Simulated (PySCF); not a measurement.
C$_{3}$H$_{8}$NSSi (SMILES C=CC[N][SiH2]S) (doublet)

```xyz
14

C     2.2337    1.0010   -1.0597
C     1.5572    0.5989   -0.0011
C     0.7376   -0.6600    0.0393
N    -0.4478   -0.4816    0.7651
Si   -2.0293   -0.9828    0.6473
S    -2.8623    0.8333   -0.3174
H     2.8003    1.9164   -1.0601
H     2.2478    0.4312   -1.9749
H     1.5374    1.1772    0.9111
H     0.5949   -1.0655   -0.9728
H     1.3310   -1.4148    0.5892
H    -2.6002   -0.9976    1.9830
H    -2.5587   -2.0162   -0.2344
H    -2.5422    1.6599    0.6633
```

Geometry: GFN2-xTB.

Theory: UKS B3LYP, pcH-1 on C H N S Si, non-relativistic, mean-field spin-orbit, GIAO in PySCF.

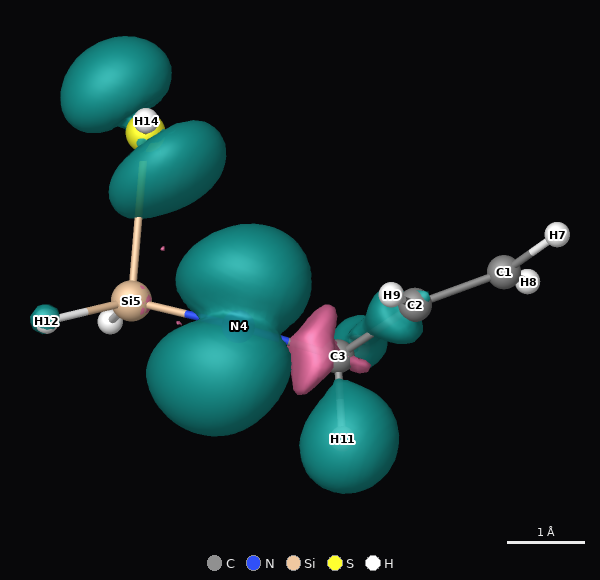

Figure 1. Isosurfaces of the spin density at +0.015 (teal) and −0.015 e/Å³ (pink), seen at a tilt.

**Which atoms carry the spin?**

The unpaired spin (1 electron) lies mostly on N4 (about 0.7) and S6 (about 0.1), in electrons by Hirshfeld's partition.

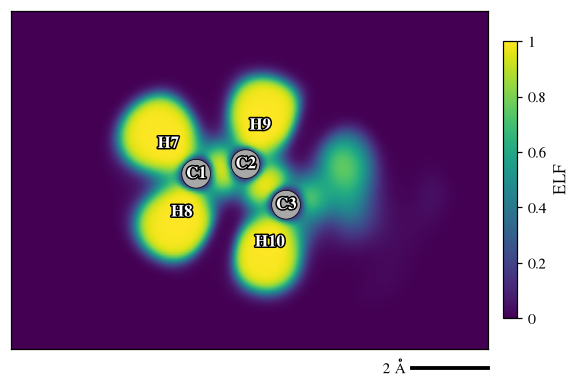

Figure 2. Electron localisation function on the plane of atoms C1, C2 and C3. Grey discs cover the atomic cores.

**Interpret the plot.**

- The plane passes through C and H nuclei.
- C–C (1.32 Å): the ELF peaks at about 0.95 between the atoms; a multiple bond.
- C–H (1.08 Å): the ELF climbs to about 1 towards the hydrogen, as it does in any bond to H; an ordinary covalent bond to hydrogen.
- C–C (1.50 Å): the ELF peaks at about 0.95 between the atoms: a covalent bond.

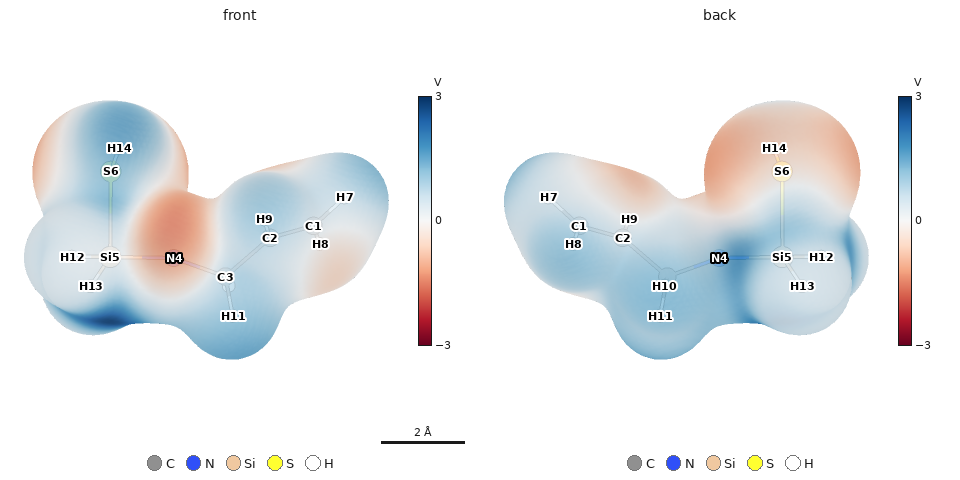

Figure 3. The electrostatic potential painted on the density surface at 0.004 e/bohr³, seen from the front and from behind; the colour scale runs from red (negative) to blue (positive).

**Describe the electrostatic potential map.**

The most negative region (about −1.4 V) lies over N4, the most positive (about +2.6 V) over Si5. N4 is a likely acceptor of a hydrogen bond.

The PySCF run behind this (14 atoms in its input) needed 55 s of wall time on one thread of Intel Xeon at 2.6 GHz, with a peak memory of 0.95 GiB. The host was shared, so the time is rough.
